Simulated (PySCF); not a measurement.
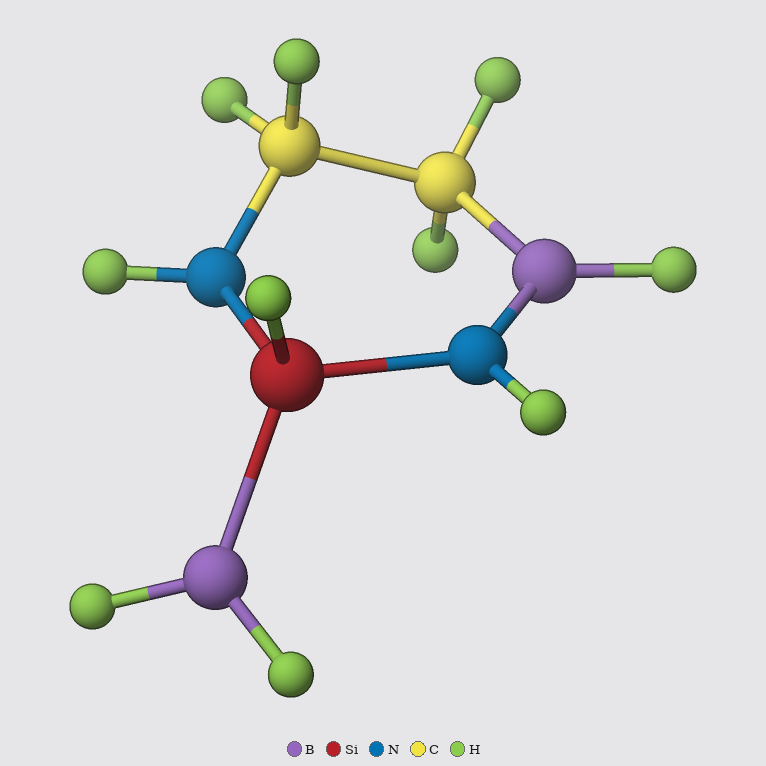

Computed geometry: GFN2-xTB optimisation. No frequency run is at hand to confirm it as a minimum. Properties computed with B3LYP/def2-SVPD, gas phase (PySCF 2.14.0). Excitations: vertical, linear response.

> Give the lowest vertical singlet excitation at this level.

2.81 eV.

> Estimate the dipole moment.

1.39 D.

> What is the HOMO energy (Kohn–Sham orbital)?

−6.44 eV.

> Estimate the mean static polarisability.

91.1 bohr³.

The geometry is semi-empirical. Around B, Si such bond lengths and angles can be off by a tenth of an ångström or more and by several degrees, and values that hang on the shape move with them.

The TDDFT B3LYP/def2-SVPD run behind this (17 atoms in its input) took 68 s of wall time on one thread of Arm Neoverse N1, with a peak memory of 0.88 GiB. The host was shared, so the time is rough.
